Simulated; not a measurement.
## SiHF: single-point calculation

SiHF, computed with PBE/aug-pcseg-1, RKS, dispersion D4.

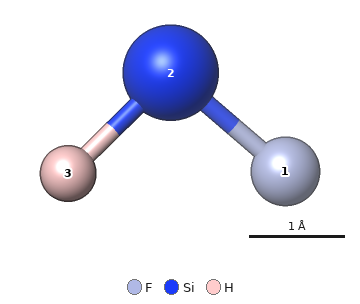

Fig. 1: The structure as given in the input (ball-and-stick view, seen at a tilt; atoms are numbered from 1 in the order of the input). Bond lengths as drawn: F–Si 1.61 Å and H–Si 1.54 Å.

### Input
```yaml
crystal:
  periodic: [false, false, false]
  atoms:
    - {symbol: F, position_ang: [-1.086530, 0.046000, -0.597900]}
    - {symbol: Si, position_ang: [0.190470, 0.651000, 0.178200]}
    - {symbol: H, position_ang: [0.896070, -0.697000, 0.419700]}
basis:
  gaussian: {orbitals: aug-pcseg-1.json}
hamiltonian: {xc: {name: PBE}, dispersion: d4}
```

Run as:
```bash
dft run in.yaml --threads 1 --pin off --max-ram 2610MiB --events-out events.jsonl --progress --plain --runs-dir runs
```

### The program's output
```
Functional definition: PBE
  name "PBE"
  parameter kappa = 0.804
  parameter beta = 0.06672455060314922
  exchange = pbe_x(kappa = kappa, mu = beta*pi^2/3)
  correlation = pbe_c(beta = beta)
519 factors; their error is unknown
mean field evaluation 1: about -10600.9593 eV, gradient 3.5e1 eV
mean field evaluation 2: about -10586.2022 eV, gradient 1.0e2 eV
mean field evaluation 4: about -10603.0818 eV, gradient 2.7e0 eV
mean field evaluation 8: about -10603.1091 eV, gradient 2.4e-2 eV
mean field -10603.08681667 eV, -389.6562534822 hartree, gradient 2.2e-5 eV, S^2 0.000000; 0 other end points of the search recorded, 0 dependent functions left out
reference -10603.08687960 eV, -389.6562557948 hartree; 12, 12 occupied and 47, 47 virtual orbitals, 519 factors
Total energy: -10603.11411316 eV, -389.6572566098 hartree
```

### Summary

```csv
quantity,value
outcome,converged
total energy,−389.657257 hartree
SCF energy,−389.656256 hartree
dispersion energy,−0.001001 hartree
basis functions,59
SCF solution under orbital rotations,stable
hardware,"1 thread of Intel Xeon @ 2.50GHz (Skylake/Cascade Lake), 189 GiB of memory available, shared host"
wall time,1.5 s
peak memory,0.095 GiB
```
